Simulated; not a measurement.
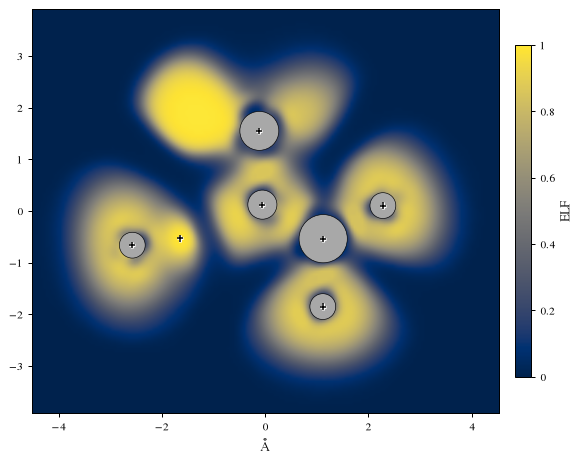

The ELF on a plane through atoms (crosses mark nuclei in the plane; grey discs cover the cores).

Method: RKS PBE0-D4/def2-TZVPP.

Candidates:
A. CH$_{6}$GaN
B. CH$_{3}$BF$_{2}$O···HF
C. CH$_{6}$Si···NH$_{3}$

Question: Which candidate gave the map?

Answer: Candidate B: CH$_{3}$BF$_{2}$O···HF on the plane of atoms F3, B1 and F4, which holds B, F, H, O and C. O6···H5 (1.72 Å): the ELF dips to about 0.15 between them (by its geometry a hydrogen bond between the two molecules, with no shared pair). B–F (1.31 Å): the ELF peaks at about 0.85 between the atoms, as expected for a polar covalent bond.

Cost: 3 timed runs behind this (PBE0-D4/def2-TZVPP; inputs of 9 to 12 atoms) took 1.4 to 1.7 s of wall time each, on 4 to 8 threads of Arm Neoverse V1 or Arm Neoverse V2. The hosts were shared, and the program was a development build.
